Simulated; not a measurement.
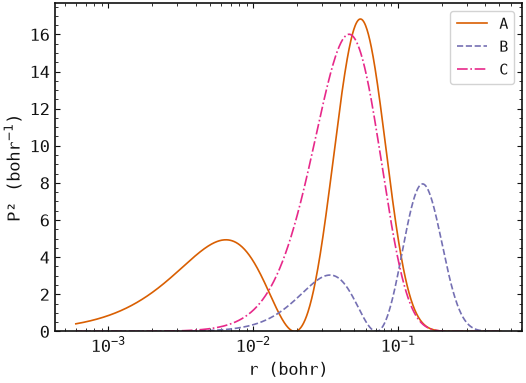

The polonium ion Po⁶⁹⁺ in the configuration [Ne] 3s2 3p3 (high spin). Theory: scalar-relativistic Kohn-Sham, PBE, spin-polarised, spherical densities, point nucleus (computed with the in-house radial solver).

The plot shows the radial probability densities P² of 2p up, 3p up and 2s up.

> Which curve belongs to which orbital?

A is 2s up; B is 3p up; C is 2p up. 2p up: outer maximum at 0.0459 bohr, ⟨r⟩ = 0.0589 bohr, 0 nodes, eigenvalue −20.19 keV; 2s up: outer maximum at 0.0549 bohr, ⟨r⟩ = 0.0647 bohr, 1 node, eigenvalue −22.64 keV; 3p up: outer maximum at 0.148 bohr, ⟨r⟩ = 0.156 bohr, 1 node, eigenvalue −8388 eV.

Run time: the run behind this took 0.14 s of wall time on one thread (processor not recorded).
